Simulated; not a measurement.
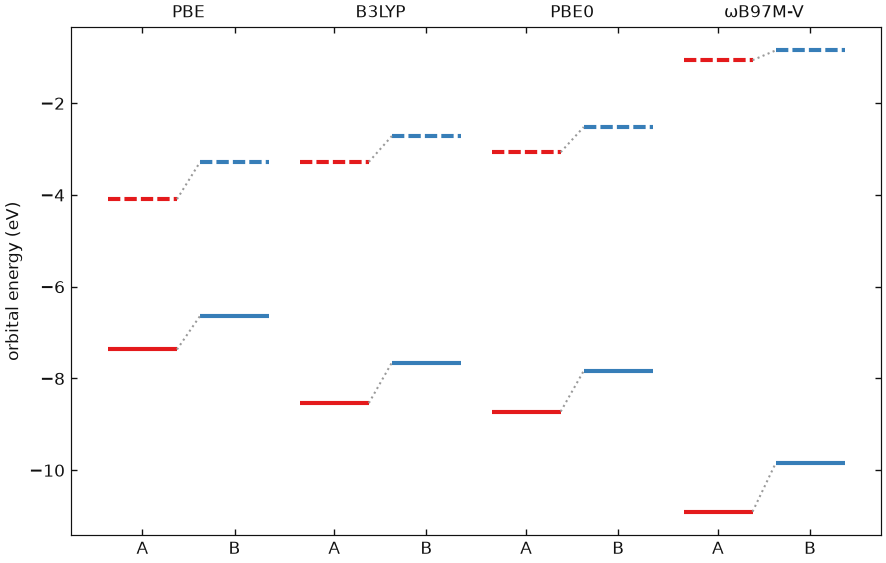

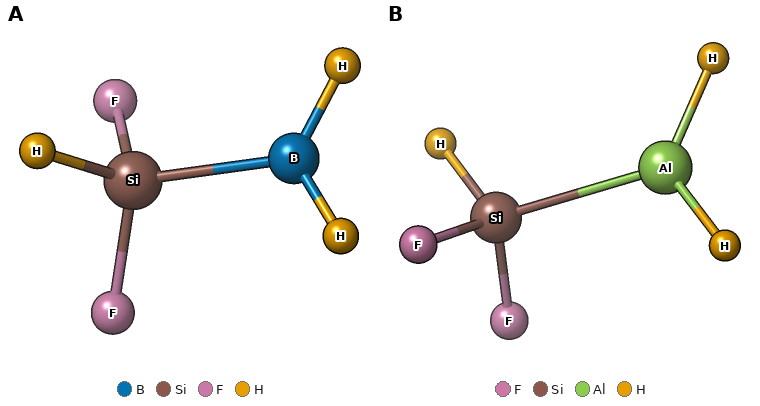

One change: A, BSiH₃F₂ (SMILES B[SiH](F)F), becomes B, AlSiH₃F₂ (SMILES F[SiH](F)[AlH2]). BH₂ on Si is replaced by AlH₂. HOMO (solid) and LUMO (dashed) computed in def2-TZVPP at PBE0-D4/def2-TZVP geometries, both minima by their frequencies, gas phase.

What does the change do to HOMO and LUMO?

PBE: the HOMO rises by 0.73 eV, the LUMO rises by 0.81 eV, and the separation goes from 3.28 to 3.35 eV. B3LYP: the HOMO rises by 0.88 eV, the LUMO rises by 0.56 eV, and the separation goes from 5.26 to 4.94 eV. PBE0: the HOMO rises by 0.89 eV, the LUMO rises by 0.55 eV, and the separation goes from 5.65 to 5.31 eV. ωB97M-V: the HOMO rises by 1.05 eV, the LUMO rises by 0.21 eV, and the separation goes from 9.84 to 9.00 eV.

Do the functionals agree on the effect?

They agree on the direction for both levels; the HOMO shift lies between 0.73 and 1.05 eV and the LUMO shift between 0.21 and 0.81 eV, while the separations themselves differ by up to 6.6 eV between functionals.
